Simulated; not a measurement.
```sh
dft run in.yaml --threads 2 --pin off --events-out ev --progress --plain --max-ram 4352MiB
```

```yaml
crystal:
  periodic: [false, false, false]
  atoms:
    - {symbol: B, position_ang: [-1.268196, 0.745495, 0.236381]}
    - {symbol: Al, position_ang: [1.074147, 1.006038, -0.400944]}
    - {symbol: Si, position_ang: [-0.053705, -0.652140, 0.722027]}
    - {symbol: H, position_ang: [-1.045880, -0.318719, -0.606972]}
    - {symbol: H, position_ang: [-2.413146, 1.037766, 0.331479]}
    - {symbol: H, position_ang: [1.959770, 2.160013, -0.958935]}
    - {symbol: H, position_ang: [-0.257315, -2.045923, 1.155335]}
    - {symbol: H, position_ang: [-0.642225, 1.666567, -0.372310]}
basis:
  gaussian: {orbitals: def2-TZVPP}
total_charge: 1
hamiltonian: {xc: pbe, dispersion: d4}
```

Work out the structure from the coordinates.

Formula AlBH₅Si⁺. This geometry has C1 symmetry.

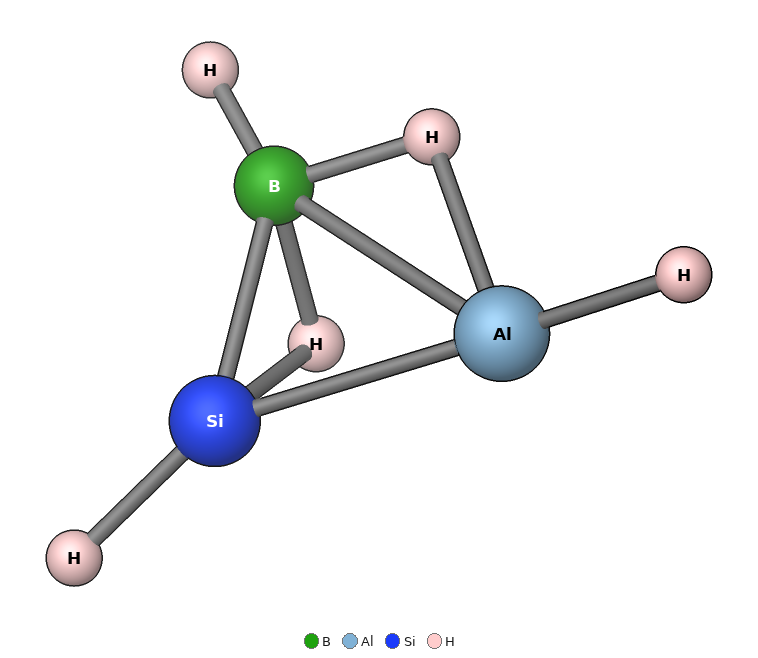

The PBE-D4/def2-TZVPP run behind this (8 atoms in its input) took 2.1 s of wall time on 2 threads of Arm Neoverse V1. The host was shared, and the program was a development build.
